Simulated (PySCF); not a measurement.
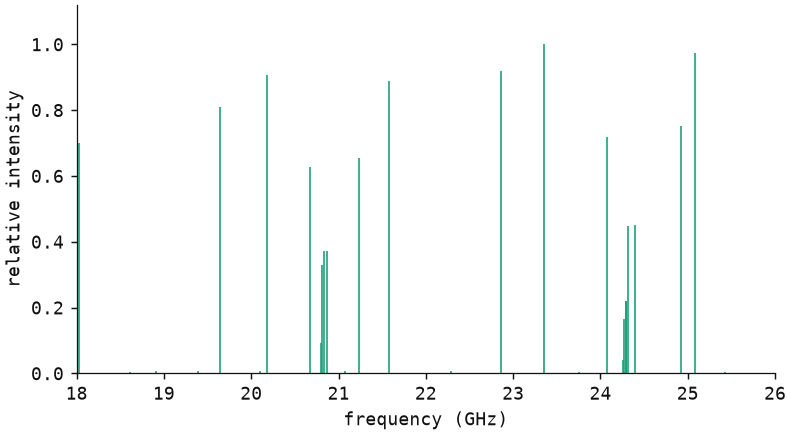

Simulated rotational absorption lines between 18 and 26 GHz at 3 K: rigid rotor with the equilibrium constants and dipole of one optimised conformer (PBE0-D3(BJ)/def2-SVP, PySCF), commonest isotopes; no centrifugal distortion, hyperfine structure, internal rotation or nuclear-spin weights; lines within 1 MHz of each other are summed.

Which molecule gives this spectrum?
A. C₄H₁₁NSi, SMILES [SiH3]N1CCCC1
B. C₆H₁₈N₂Si, SMILES CCCN(C)[SiH2]N(C)C
C. C₃H₅NO (methoxyacetonitrile), SMILES COCC#N
D. C₄H₉NO₂, SMILES CC(C)(C)[N+](=O)[O-]

Answer. Option A. Rotational constants A, B, C = 6.320, 1.893, 1.565 GHz, |μa|, |μb|, |μc| = 1.36, 0.01, 0.00 D.

Note: coarse grid, loose stop and no frequency check, small forces are noise and the end may be a saddle.

Timing: 4 timed runs behind this (PBE0-D3(BJ)/def2-SVP geometry optimisation) needed 32 s to 6.5 min of wall time each, on one thread of Intel Xeon 6975P-C or Intel Xeon Platinum 8488C (where recorded). Some shared hosts.
